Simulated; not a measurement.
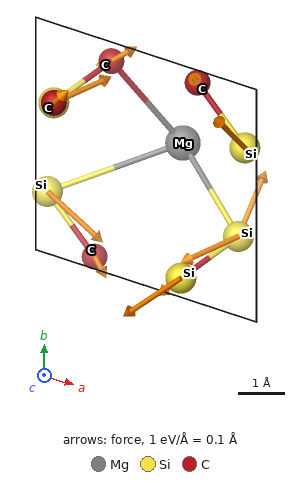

Starting geometry of a crystal of MgSi₆C₆ (a generated structure, set up in P1) (coarse preliminary run) with the computed forces as orange arrows. A ball-and-stick model of the cell of the calculation, reduced to other axes, seen along the c axis. Lengths and directions refer to the drawn axes.

Computed with an electronic-structure code, DFT PBE, scalar-relativistic, plane waves, PAW.

Input file:
```yaml
crystal:
  lattice:
    - [5.05616463, 0.0, 0.0]
    - [-1.5755975, 4.80440353, 0.0]
    - [0.0, 0.0, 7.69686903]
  atoms:
    - { symbol: Mg, position: [0.3333, 0.3333, 0.75] }
    - { symbol: Si, position: [0.65722855, 0.08201197, 0.55334155] }
    - { symbol: Si, position: [0.65722855, 0.08201197, 0.94665845] }
    - { symbol: Si, position: [0.34277145, 0.91798803, 0.44665845] }
    - { symbol: Si, position: [0.91798803, 0.34277145, 0.05334155] }
    - { symbol: Si, position: [0.73302281, 0.9469049, 0.75] }
    - { symbol: Si, position: [0.26697719, 0.0530951, 0.25] }
    - { symbol: C, position: [0.34277145, 0.91798803, 0.05334155] }
    - { symbol: C, position: [0.91798803, 0.34277145, 0.44665845] }
    - { symbol: C, position: [0.08201197, 0.65722855, 0.94665845] }
    - { symbol: C, position: [0.08201197, 0.65722855, 0.55334155] }
    - { symbol: C, position: [0.9469049, 0.73302281, 0.75] }
    - { symbol: C, position: [0.0530951, 0.26697719, 0.25] }
basis:
  ecutwfc: 420
kpoints:
  mp_grid: { grid: [4, 4, 2] }
hamiltonian:
  xc: pbe
scf:
  occupations: { method: gaussian, width: 0.1 }
  lower_state_search: "off"
output:
  forces: true
  stress: true
  eigenvalues: true
relax:
  adjacent_minimum: "off"
  f_tol: 0.04
  max_steps: 70
  cell: { stress_tol: 0.4 }
```

Run as
```bash
dft run input.yaml --threads 1 --pin off --max-ram 2560MiB --backend cpu --events-out ev --progress --plain --runs-dir out
```

Q: Is this structure relaxed? If not, where do the atoms go?

A: It isn't relaxed: the largest force vector, on Si atoms, is 16.84 eV/Å. The final displacements follow the starting forces only in part (cosine between the two patterns 0.51). Si6 moves most relative to the cell: 1.16 Å along +a. By element the largest moves are Si 1.16 Å, C 0.69 Å, Mg 0.42 Å. The drawn cell changes as follows: a 5.056 → 5.133 Å (+1.5 %), b 5.056 → 6.036 Å (+19.4 %), c 7.697 → 7.212 Å (−6.3 %), α 90.0° → 82.7°, β 90.0° → 91.6°, γ 108.2° → 112.2°; the volume changes by +9.7 %. Among the contacts that change: Mg1–Si6 3.219 → 4.716 Å, Si2–Si7 3.031 → 4.167 Å, Si5–Si6 3.027 → 4.035 Å, Si4–C12 3.027 → 2.144 Å. Bond angles that change, for instance: Mg1–Si6–C12 73.8° → 136.6°, Si2–Si6–Si3 119.6° → 59.8°, Si4–C11–C12 119.6° → 79.6°. The space group stays P1 (No. 1). Over 29 accepted moves (31 points after the start) the energy falls by 1775 meV per atom. The largest force component goes from 14 to 0.023 eV/Å. The pressure goes from 42.30 to 0.04 GPa. At 2 points the geometry stayed and the basis and grid were re-selected for the new cell (energy shift of 9.2 meV per atom at most each time).

Limits of the set-up: the k-point mesh may be coarse for a cell with partly filled bands.

The PBE cell relaxation behind this (13 atoms in its input) took 6.8 min on one thread of Arm Neoverse V2, with a peak memory of 0.45 GiB. The host was shared, so the time is rough. The program was a development build.
